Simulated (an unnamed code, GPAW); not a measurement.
# Na/Al(111): converging a work function

Wanted: a convergence study on the slab Na/Al(111).

Program: GPAW 26.7.0 and the unnamed code. Level of theory: unnamed-code plane waves; slab in vacuum with a dipole correction, relaxation, in the first sound run; inputs show where later runs differ. Results are calculated unless marked as measured.

**1. Starting point**

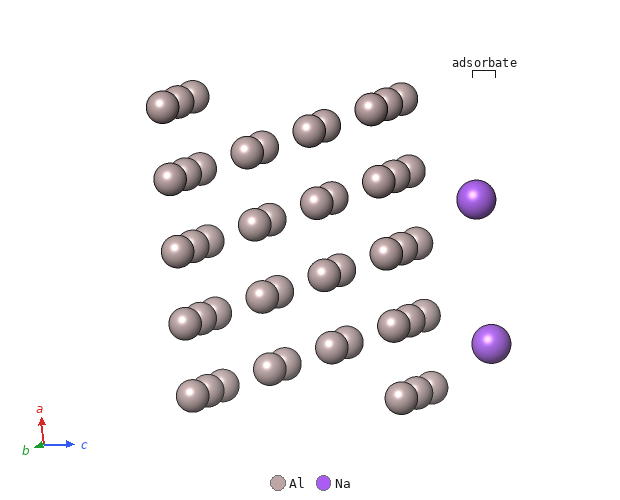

The starting structure, seen from the side, with the c axis across the page (aluminium light grey, sodium purple). 2×1×1 cells are drawn. Some periodic images of atoms are drawn too.

The cell holds 17 atoms: 16 Al and 1 Na. Its edges and angles: a = 5.728 Å, b = 5.728 Å, c = 23.534 Å, α = 90.0°, β = 90.0°, γ = 60.0°. Vacuum lies along c.

**2. Relaxing the atoms**

Forces are removed first; all later runs use this geometry. The lowest 8 atoms are held at bulk positions and keep their forces.

Input file input.yaml:

```yaml
crystal:
  lattice:
    - [5.7275649276, 0.0, 0.0]
    - [2.8637824638, 4.9602167291, 0.0]
    - [0.0, 0.0, 23.5342168626]
  atoms:
    - { symbol: Al, position: [0.0, 0.0, 0.2974392579] }
    - { symbol: Al, position: [0.1666666666, 0.1666666666, 0.3967953829] }
    - { symbol: Al, position: [0.3333333334, 0.3333333334, 0.4961515078] }
    - { symbol: Al, position: [0.0, 0.0, 0.5955076327] }
    - { symbol: Al, position: [0.0, 0.5, 0.2974392579] }
    - { symbol: Al, position: [0.1666666667, 0.6666666666, 0.3967953829] }
    - { symbol: Al, position: [0.3333333334, 0.8333333334, 0.4961515078] }
    - { symbol: Al, position: [0.0, 0.5, 0.5955076327] }
    - { symbol: Al, position: [0.5, 0.0, 0.2974392579] }
    - { symbol: Al, position: [0.6666666666, 0.1666666666, 0.3967953829] }
    - { symbol: Al, position: [0.8333333334, 0.3333333334, 0.4961515078] }
    - { symbol: Al, position: [0.5, 0.0, 0.5955076327] }
    - { symbol: Al, position: [0.5, 0.5, 0.2974392579] }
    - { symbol: Al, position: [0.6666666666, 0.6666666666, 0.3967953829] }
    - { symbol: Al, position: [0.8333333333, 0.8333333334, 0.4961515078] }
    - { symbol: Al, position: [0.5, 0.5, 0.5955076327] }
    - { symbol: Na, position: [0.3333333333, 0.3333333333, 0.7025607421] }
kpoints:
  mp_grid: { grid: [7, 7, 1] }
hamiltonian:
  xc: pbe
scf:
  occupations: { method: fermi_dirac, width: 0.1 }
efield:
  axis: 3
  dipole_correction: true
  ramp_width: 0.05
relax:
  f_tol: 0.02
  max_steps: 60
  constraints: [{ sites: [0, 1, 4, 5, 8, 9, 12, 13] }]
output:
  write_potential: true
  write_density: true
  volumetric_format: npy
```

Started as:

```sh
dft run input.yaml --threads 4 --pin off --max-ram 8192MiB --backend cpu --events-out ev --progress --plain --runs-dir out
```

Numbers of over 12 decimals in the logs are rounded to 6 here.

What it wrote:

```text
Engine: dft, aarch64-unknown-linux-gnu
Pseudopotentials: kind: paw
Pseudopotential: Al, paw, valence charge 3, recommended cutoff 420 eV (normal), Al.paw
Pseudopotential: Na, paw, valence charge 9, recommended cutoff 420 eV (normal), Na.paw
Functional definition: PBE
  parameter kappa = 0.804
  parameter beta = 0.066725
  exchange = pbe_x(kappa = kappa, mu = beta*pi^2/3)
  correlation = pbe_c(beta = beta)
Crystal: 17 atoms, lattice volume = 668.606 Å³
Basis set: ecut = 420 eV, 13219 PW (Γ), exchange–correlation on 80×80×320 points (8 copies of the dense FFT grid, shifted against one another)
Bands: 46, of which v1, the nominal top of the filled ones, is band 29 counted from 1 (28 counted from 0)
Symmetry: 6 space group operations
Space group: P3m1 (ITA 156), of the structure as read, at distance tolerance 8.7e-5 Å
k-points: 8 of 49 (time reversal used)
Non-local potential: Al, projectors of the file, l = 0: 2, l = 1: 2, l = 2: 1
Non-local potential: Na, projectors of the file, l = 0: 3, l = 1: 2, l = 2: 1
PAW form: soft (Blöchl's): semilocal exchange-correlation on the pseudo side does not see the compensation charge
PAW one-centre angular grid: Al, 110 points (default); XC on 64 Gauss nodes
PAW one-centre angular grid: Na, 110 points (default); XC on 64 Gauss nodes
Initial density: superposition of atomic densities (neutral atoms: chi_scale 0, normalization atom), corrected by the library's trained network
Initial wavefunctions: pseudopotential atomic-orbital guess
Functional: x = pbe(κ = 0.804, μ = 0.219515), c = pbe(β = 0.066725)
SCF iter   1: F=—  HF=-10083.803590 eV  |F-HF|=—  |Δ(HF+E_count)|=         —  Δρ=2.69e-3  dr2=2.60e0  ethr=1.77e-3  p=0.446 e·Å  D=1.21e-1 V/Å  ΔV_dip=-2.84 eV  dr2_dipole=2.17e0  V_vac-E_F(+/−)=1.16/4.00 eV  ⟨swp⟩=19.1  Hψ=3066  notcnv=0  defer=3
efield: sawtooth ramp at fractional position 0.9750 (placed from the atoms, in the widest stretch of the axis that holds none; the zero of the levels goes with the place), width 0.0500; the density the first Hamiltonian is built on has a dipole p = 0.446 e·Å; the dipole correction subtracts the counter field D = 1.21e-1 V/Å, which shifts the + side's vacuum level by -2.84 eV against the − side's; the planar-averaged density in the ramp window peaks in size at 8.9e-5 e/Å³
preconditioner: auto → LDOS  [metal: Δε(μ)=0.065 eV  Ē_g=5.983 eV  σ=0.100 eV  W_gap=0.16  n_scr=66 (ndim 8)  ℏωp=10.1 eV  f_vac=0.453  D(μ)=9.29/eV (n_scr^D=52)  β→1.0]
SCF iter   2: F=—  HF=-10083.656853 eV  |F-HF|=—  |Δ(HF+E_count)|=   1.47e-1  Δρ=9.65e-4  dr2=8.51e-2  ethr=1.77e-3  p=0.395 e·Å  D=1.07e-1 V/Å  ΔV_dip=-2.52 eV  dr2_dipole=7.17e-2  V_vac-E_F(+/−)=1.55/4.06 eV  ⟨swp⟩=3.8  Hψ=572  notcnv=0  defer=3
SCF iter   3: F=—  HF=-10083.653048 eV  |F-HF|=—  |Δ(HF+E_count)|=   3.80e-3  Δρ=3.96e-4  dr2=1.43e-2  ethr=1.49e-4  p=0.360 e·Å  D=9.73e-2 V/Å  ΔV_dip=-2.29 eV  dr2_dipole=8.81e-3  V_vac-E_F(+/−)=1.77/4.06 eV  ⟨swp⟩=2.6  Hψ=488  notcnv=0  defer=4
SCF iter   4: F=—  HF=-10083.653033 eV  |F-HF|=—  |Δ(HF+E_count)|=   1.52e-5  Δρ=1.06e-4  dr2=2.15e-3  ethr=2.51e-5  p=0.346 e·Å  D=9.37e-2 V/Å  ΔV_dip=-2.20 eV  dr2_dipole=1.70e-3  V_vac-E_F(+/−)=1.86/4.07 eV  ⟨swp⟩=2.9  Hψ=567  notcnv=0  defer=3
SCF iter   5: F=—  HF=-10083.652730 eV  |F-HF|=—  |Δ(HF+E_count)|=   3.03e-4  Δρ=9.05e-5  dr2=8.40e-4  ethr=3.78e-6  p=0.320 e·Å  D=8.67e-2 V/Å  ΔV_dip=-2.04 eV  dr2_dipole=5.70e-4  V_vac-E_F(+/−)=2.03/4.07 eV  ⟨swp⟩=2.4  Hψ=557  notcnv=0  defer=3
SCF iter   6: F=—  HF=-10083.652711 eV  |F-HF|=—  |Δ(HF+E_count)|=   1.86e-5  Δρ=3.24e-5  dr2=1.96e-4  ethr=1.47e-6  p=0.320 e·Å  D=8.67e-2 V/Å  ΔV_dip=-2.04 eV  dr2_dipole=1.73e-4  V_vac-E_F(+/−)=2.03/4.07 eV  ⟨swp⟩=1.1  Hψ=365  notcnv=0  defer=3
SCF iter   7: F=—  HF=-10083.652695 eV  |F-HF|=—  |Δ(HF+E_count)|=   1.66e-5  Δρ=7.92e-6  dr2=2.01e-5  ethr=3.44e-7  p=0.322 e·Å  D=8.71e-2 V/Å  ΔV_dip=-2.05 eV  dr2_dipole=1.64e-5  V_vac-E_F(+/−)=2.02/4.07 eV  ⟨swp⟩=1.4  Hψ=377  notcnv=0  defer=2
SCF iter   8: F=-10083.652692 eV  HF=-10083.652693 eV  |F-HF|=4.57e-7  |Δ(HF+E_count)|=   1.90e-6  Δρ=2.22e-6  dr2=3.69e-7  ethr=1.75e-8  p=0.323 e·Å  D=8.74e-2 V/Å  ΔV_dip=-2.06 eV  dr2_dipole=1.64e-7  V_vac-E_F(+/−)=2.01/4.07 eV  ⟨swp⟩=12.2  Hψ=2849  notcnv=0
SCF 1 converged in 8 iterations: F = -10083.652692 eV  dr2 = 3.69e-7
  greatest PAW one-centre occupation: 0.999 electrons in one spin orbital (limit 2), on the Na atom at site 16 (counted from 0), in its partial waves of l = 0
relax step   1: F+E_penalty+E_count = -10083.65269229 eV  Δ(F+E_penalty+E_count) = +0.000e0 eV  max|allowed force component| = 2.491e-1 eV/Å  Δτ_max = 0.0000 Å  (8 SCF iters, dr2 threshold 1.00e-5 eV, accepted)
Initial density: handed on by an earlier stage of this run
Initial wavefunctions: those handed on with the density
iter 1 solved again at ethr=4.34e-5 eV; its pass at ethr=3.10e-3 eV (dr2=2.47e-2 eV) is discarded
SCF iter   1: F=—  HF=-10083.676632 eV  |F-HF|=—  |Δ(HF+E_count)|=         —  Δρ=6.60e-4  dr2=2.14e-2  ethr=4.34e-5  p=0.323 e·Å  D=8.74e-2 V/Å  ΔV_dip=-2.06 eV  dr2_dipole=2.05e-3  V_vac-E_F(+/−)=2.01/4.07 eV  ⟨swp⟩=1.9  Hψ=1047  notcnv=0  defer=4
efield: sawtooth ramp at fractional position 0.9750 (handed on by an earlier solve), width 0.0500; the density the first Hamiltonian is built on has a dipole p = 0.323 e·Å; the dipole correction subtracts the counter field D = 8.74e-2 V/Å, which shifts the + side's vacuum level by -2.06 eV against the − side's; the planar-averaged density in the ramp window peaks in size at 8.0e-6 e/Å³
preconditioner: auto → LDOS  [metal: Δε(μ)=0.022 eV  Ē_g=6.080 eV  σ=0.100 eV  W_gap=0.05  n_scr=66 (ndim 8)  ℏωp=10.1 eV  f_vac=0.443  D(μ)=8.90/eV (n_scr^D=52)  β→1.0]
SCF iter   2: F=—  HF=-10083.673579 eV  |F-HF|=—  |Δ(HF+E_count)|=   3.05e-3  Δρ=3.74e-4  dr2=2.41e-3  ethr=3.76e-5  p=0.320 e·Å  D=8.66e-2 V/Å  ΔV_dip=-2.04 eV  dr2_dipole=3.00e-4  V_vac-E_F(+/−)=2.03/4.07 eV  ⟨swp⟩=2.0  Hψ=541  notcnv=0  defer=4
SCF iter   3: F=—  HF=-10083.673380 eV  |F-HF|=—  |Δ(HF+E_count)|=   1.99e-4  Δρ=8.05e-5  dr2=2.63e-4  ethr=4.22e-6  p=0.321 e·Å  D=8.69e-2 V/Å  ΔV_dip=-2.04 eV  dr2_dipole=1.22e-5  V_vac-E_F(+/−)=2.02/4.07 eV  ⟨swp⟩=2.0  Hψ=631  notcnv=0  defer=4
SCF iter   4: F=—  HF=-10083.673349 eV  |F-HF|=—  |Δ(HF+E_count)|=   3.17e-5  Δρ=1.84e-5  dr2=1.43e-5  ethr=4.62e-7  p=0.321 e·Å  D=8.69e-2 V/Å  ΔV_dip=-2.05 eV  dr2_dipole=1.36e-7  V_vac-E_F(+/−)=2.02/4.07 eV  ⟨swp⟩=2.1  Hψ=514  notcnv=0  defer=4
[...]
SCF iter   4: F=—  HF=-10083.678478 eV  |F-HF|=—  |Δ(HF+E_count)|=   9.20e-7  Δρ=8.56e-6  dr2=1.80e-6  ethr=3.61e-8  p=0.320 e·Å  D=8.65e-2 V/Å  ΔV_dip=-2.04 eV  dr2_dipole=1.55e-9  V_vac-E_F(+/−)=2.03/4.07 eV  ⟨swp⟩=2.0  Hψ=590  notcnv=0  defer=4
SCF iter   5: F=-10083.678479 eV  HF=-10083.678479 eV  |F-HF|=9.91e-9  |Δ(HF+E_count)|=   4.77e-7  Δρ=2.28e-6  dr2=1.51e-7  ethr=1.93e-9  p=0.320 e·Å  D=8.66e-2 V/Å  ΔV_dip=-2.04 eV  dr2_dipole=8.58e-10  V_vac-E_F(+/−)=2.03/4.07 eV  ⟨swp⟩=11.9  Hψ=2756  notcnv=0
SCF 3 converged in 5 iterations: F = -10083.678479 eV  dr2 = 1.51e-7
relax step   3: F+E_penalty+E_count = -10083.67847859 eV  Δ(F+E_penalty+E_count) = -5.130e-3 eV  max|allowed force component| = 2.368e-2 eV/Å  Δτ_max = 0.0381 Å  (5 SCF iters, dr2 threshold 1.10e-6 eV, accepted)
SCF iter   1: F=—  HF=-10083.678870 eV  |F-HF|=—  |Δ(HF+E_count)|=         —  Δρ=8.21e-5  dr2=3.00e-4  ethr=2.83e-6  p=0.320 e·Å  D=8.66e-2 V/Å  ΔV_dip=-2.04 eV  dr2_dipole=2.64e-6  V_vac-E_F(+/−)=2.03/4.06 eV  ⟨swp⟩=2.2  Hψ=850  notcnv=0  defer=4
efield: sawtooth ramp at fractional position 0.9750 (handed on by an earlier solve), width 0.0500; the density the first Hamiltonian is built on has a dipole p = 0.320 e·Å; the dipole correction subtracts the counter field D = 8.66e-2 V/Å, which shifts the + side's vacuum level by -2.04 eV against the − side's; the planar-averaged density in the ramp window peaks in size at 9.3e-6 e/Å³
preconditioner: auto → LDOS  [metal: Δε(μ)=0.034 eV  Ē_g=6.075 eV  σ=0.100 eV  W_gap=0.09  n_scr=66 (ndim 8)  ℏωp=10.1 eV  f_vac=0.440  D(μ)=8.89/eV (n_scr^D=52)  β→1.0]
SCF iter   2: F=—  HF=-10083.678837 eV  |F-HF|=—  |Δ(HF+E_count)|=   3.38e-5  Δρ=2.99e-5  dr2=1.30e-5  ethr=5.26e-7  p=0.319 e·Å  D=8.63e-2 V/Å  ΔV_dip=-2.03 eV  dr2_dipole=2.04e-6  V_vac-E_F(+/−)=2.03/4.06 eV  ⟨swp⟩=2.0  Hψ=487  notcnv=0  defer=4
SCF iter   3: F=—  HF=-10083.678717 eV  |F-HF|=—  |Δ(HF+E_count)|=   1.20e-4  Δρ=1.09e-5  dr2=3.75e-6  ethr=2.27e-8  p=0.319 e·Å  D=8.64e-2 V/Å  ΔV_dip=-2.03 eV  dr2_dipole=2.77e-7  V_vac-E_F(+/−)=2.03/4.06 eV  ⟨swp⟩=2.9  Hψ=782  notcnv=0  defer=4
SCF iter   4: F=—  HF=-10083.678717 eV  |F-HF|=—  |Δ(HF+E_count)|=   1.45e-7  Δρ=2.21e-6  dr2=1.12e-7  ethr=6.57e-9  p=0.319 e·Å  D=8.65e-2 V/Å  ΔV_dip=-2.03 eV  dr2_dipole=2.09e-8  V_vac-E_F(+/−)=2.03/4.06 eV  ⟨swp⟩=2.6  Hψ=552  notcnv=0  defer=4
SCF iter   5: F=-10083.678717 eV  HF=-10083.678717 eV  |F-HF|=3.62e-9  |Δ(HF+E_count)|=   5.70e-8  Δρ=7.29e-7  dr2=1.57e-8  ethr=1.75e-10  p=0.320 e·Å  D=8.65e-2 V/Å  ΔV_dip=-2.04 eV  dr2_dipole=8.16e-10  V_vac-E_F(+/−)=2.03/4.06 eV  ⟨swp⟩=10.6  Hψ=2505  notcnv=0
SCF 4 converged in 5 iterations: F = -10083.678717 eV  dr2 = 1.57e-8
relax step   4: F+E_penalty+E_count = -10083.67871678 eV  Δ(F+E_penalty+E_count) = -2.382e-4 eV  max|allowed force component| = 3.523e-3 eV/Å  Δτ_max = 0.0158 Å  (5 SCF iters, accepted)
NSCF: frozen V_eff on 8 k-points
the band table was solved once a step of the walk had ended and its energy, with any forces and stress, was formed, with the checks that follow a solve (2371 applications of the Hamiltonian). They found nothing against the state; the energy, forces and stress were not computed again (output.eigenvalues in the input reference)
WARN: The output density's exchange-correlation potential varies sharply where the density is thin. Do not read a vacuum level from v_tot or v_xc, or from such a field of the output density. On a cell that repeats whose density bears no net charge and no dipole along the vacuum's axis use v_es (v_loc + v_h of the components); under efield.dipole_correction with no amplitude use v_es + v_field, which holds any externa [...]
SCF converged after 5 iterations
Free energy (F): -10083.678717 eV
Harris-Foulkes:  -10083.678717 eV  (|F-HF|=3.62e-9)
Internal energy: -10083.393131 eV  (E = F + TS)
E sigma→0 (E₀):  -10083.535924 eV
Entropy (-TS):   -0.285586 eV (-16.799 meV/atom)
Fermi energy:    1.603629 eV
Dipole field:    D = 0.086513 V/Å  (p = 0.319663 e·Å, saw-weighted, corrected)
Work function:   Φ+ = 2.0285 eV   Φ− = 4.0648 eV
Levels:          The Fermi level and band energies are counted from a zero that moves with the ramp; work functions are not
--- Per-component energies (eV) ---
  E_band       = -370.669638
  E_kinetic    = 469.600227
  E_local      = -12162.782942  (includes V_loc(G=0)·N_el)
  E_nonlocal   = 281.796424
  E_hartree    = 5819.192265
  E_xc         = -665.539307
  E_vxc        = -501.098898  (∫ρ·V_xc dr)
  E_paw        = -7739.939904  (= ΣΔE_a)
  E_vpaw       = -98.054254  (= ΣTr[D̂ρ^β])
  E_aug_tail   = -0.000066  (compensation charges beyond the density's cutoff)
  E_efield     = 0.013828  (sawtooth field / dipole correction)
  E_vefield    = 1.490927  (∫n·V_field dr)
  E_ewald      = 3914.266344
  E_smearing   = -0.285586  (= −TS)
  E_closure    = -0.000000  (closes the sum)
  Σ components = -10083.678717   (vs F -10083.678717, Δ=0.00e0)
--- Forces (eV/Å), atoms counted from 1 ---
  atom   1  Al     0.00000000    -0.00000000    -0.04260352
  atom   2  Al     0.00757352     0.00437257     0.04346046
  atom   3  Al     0.00000000     0.00000000     0.00352270
  atom   4  Al    -0.00000000    -0.00000000     0.00117090
  atom   5  Al    -0.00381779     0.00220420    -0.04987514
  atom   6  Al     0.00000000    -0.00874514     0.04346046
  atom   7  Al     0.00004175    -0.00002411    -0.00070693
  atom   8  Al    -0.00096608     0.00055777    -0.00044611
  atom   9  Al     0.00000000    -0.00440841    -0.04987514
  atom  10  Al    -0.00757352     0.00437257     0.04346046
  atom  11  Al    -0.00000000     0.00004821    -0.00070693
  atom  12  Al    -0.00000000    -0.00111554    -0.00044611
  atom  13  Al     0.00381779     0.00220420    -0.04987514
  atom  14  Al     0.00000000     0.00000000     0.06180624
  atom  15  Al    -0.00004175    -0.00002411    -0.00070693
  atom  16  Al     0.00096608     0.00055777    -0.00044611
  atom  17  Na    -0.00000000     0.00000000    -0.00124248
  max |Σ_I F_I| component: 4.93e-5 eV/Å
--- Band table (eV; the first three rows and the last of 8) ---
  k-point 0: bands = [... 25 lower, -0.3751, -0.3751, 0.5934, 1.4038, 1.4038, 1.4320, 1.6339, 1.6339, ... 13 higher]
  k-point 1: bands = [... 25 lower, 0.2661, 0.2741, 0.7059, 0.8832, 0.8946, 1.1288, 2.0033, 2.2438, ... 13 higher]
  k-point 2: bands = [... 25 lower, 0.4711, 0.9849, 1.0792, 1.4513, 1.4589, 1.5707, 2.3467, 2.5351, ... 13 higher]
  k-point 7: bands = [... 25 lower, 0.8553, 0.9371, 1.9606, 2.4511, 2.5150, 2.6053, 2.9887, 3.0654, ... 13 higher]
--- Relaxed structure (4 steps of the walk, 4 accepted, 0 SCFs on fresh bases) ---
  F+E_penalty+E_count = -10083.67871678 eV   max|allowed force component| = 3.523e-3 eV/Å
  atoms:
    - { symbol: Al, position: [1.6326809185497756e-17, 1.7287209725322222e-17, 0.297439] }
    - { symbol: Al, position: [0.166667, 0.166667, 0.396795] }
    - { symbol: Al, position: [0.333333, 0.333333, 0.495687] }
    - { symbol: Al, position: [1.6326809185497756e-17, 1.7287209725322222e-17, 0.599431] }
    - { symbol: Al, position: [0.0, 0.5, 0.297439] }
    - { symbol: Al, position: [0.166667, 0.666667, 0.396795] }
    - { symbol: Al, position: [0.331493, 0.834254, 0.495557] }
    - { symbol: Al, position: [-0.00333, 0.501665, 0.594625] }
    - { symbol: Al, position: [0.5, 1.7287209725322222e-17, 0.297439] }
    - { symbol: Al, position: [0.666667, 0.166667, 0.396795] }
    - { symbol: Al, position: [0.834254, 0.331493, 0.495557] }
    - { symbol: Al, position: [0.501665, -0.00333, 0.594625] }
    - { symbol: Al, position: [0.5, 0.5, 0.297439] }
    - { symbol: Al, position: [0.666667, 0.666667, 0.396795] }
    - { symbol: Al, position: [0.834254, 0.834254, 0.495557] }
    - { symbol: Al, position: [0.501665, 0.501665, 0.594625] }
    - { symbol: Na, position: [0.333333, 0.333333, 0.705944] }
```

It took 40 s on 4 threads of Arm Neoverse N1, shared host; peak memory 1 GiB.

Step by step:

```tsv
step	energy less that of the first step (eV)	largest force component (eV/Å)
1	0.0000	0.2491
2	-0.0207	0.1328
3	-0.0258	0.0237
4	-0.0260	0.0035
```

The run keeps the 6 symmetry operations that it works with, so distortions that break them were not tested.

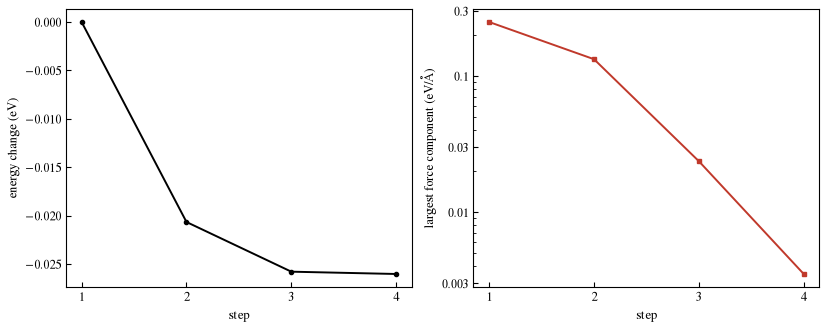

Energy and largest force along the relaxation.

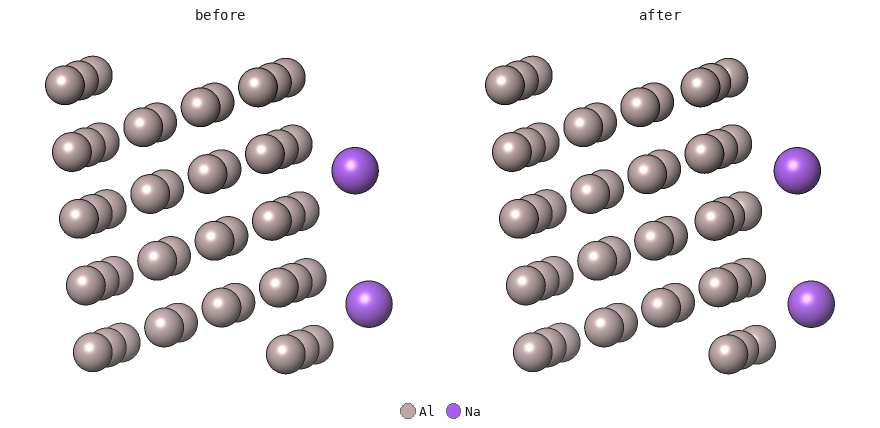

The structure before and after the relaxation, drawn at the same scale.

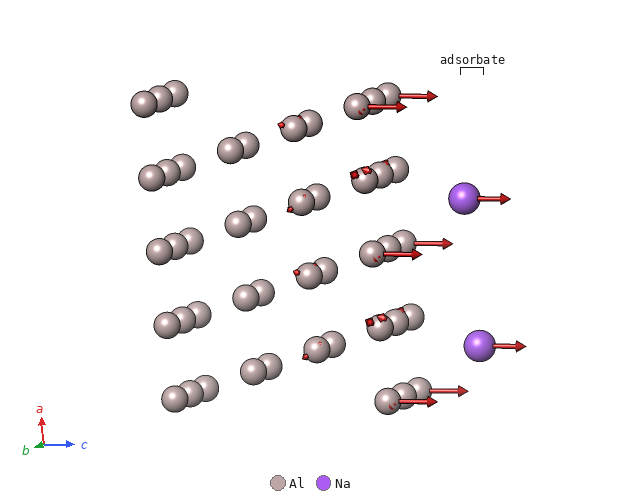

Displacements in the relaxation, exaggerated; the longest in the cell stands for 0.09 Å. 2×1×1 cells are drawn. Some periodic images of atoms are drawn too.

The atoms that moved most (Å):

```tsv
atom	dx	dy	dz	length
Al4	0.000	0.000	0.092	0.092
Na17	0.000	0.000	0.080	0.080
Al8	-0.014	0.008	-0.021	0.027
Al16	0.014	0.008	-0.021	0.027
Al12	0.000	-0.017	-0.021	0.027
Al11	0.000	-0.009	-0.014	0.017
Al7	-0.008	0.005	-0.014	0.017
Al15	0.008	0.005	-0.014	0.017
```

This step gave:

```yaml
free_energy: -10083.6787 eV
smearing_term_ts: 0.2856 eV
symmetry_operations: 6
upper_work_function: 2.028 eV
lower_work_function: 4.065 eV
dipole_along_the_normal: 0.3197 e·Å
dipole_field: 0.08651 V/Å
vacuum_level_above: 3.632 eV
vacuum_level_below: 5.668 eV
```

The electrostatic potential energy of an electron (with the applied field's), less the Fermi level, planar mean oscillates, so the rows of the table below give means over windows of 2.5 Å about each position, cut where the curve ends. Its maxima inside the range that stand out by 2 % of the span (Å: eV): 0.6: 4.06, 8.2: -0.544, 10.4: -0.585, 12.8: -0.399, 15.6: 2.23. Its minima: 7.1: -7.25, 9.4: -7.40, 11.6: -7.39, 14.0: -7.26, 16.6: -1.11.

The electrostatic potential energy of an electron (with the applied field's), less the Fermi level, planar mean by z; means over each step:

```tsv
z (Å)	electrostatic potential energy of an electron (with the applied field's), less the Fermi level, planar mean (eV)
0.0	3.83
2.5	4.06
5.0	2.80
7.5	-4.52
10.0	-4.74
12.5	-4.66
15.0	-2.02
17.5	0.789
20.0	2.00
22.5	2.11
```

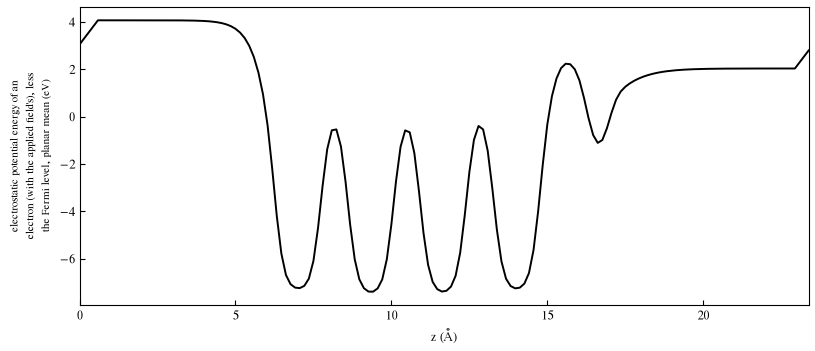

Electrostatic potential energy of an electron (with the applied field's), less the Fermi level, planar mean, plotted against z.

(Continued in part 2 of 3.)

[Logs are printed without paths, hosts, clocks, repeated set-up lines and the standing remarks that a program may print on its own settings, such as how far it seeks lower states.]

[Hosts, paths, dates, database ids (printed as entryN), source tags and the programs' standing remarks are cut or masked in the printed files.]
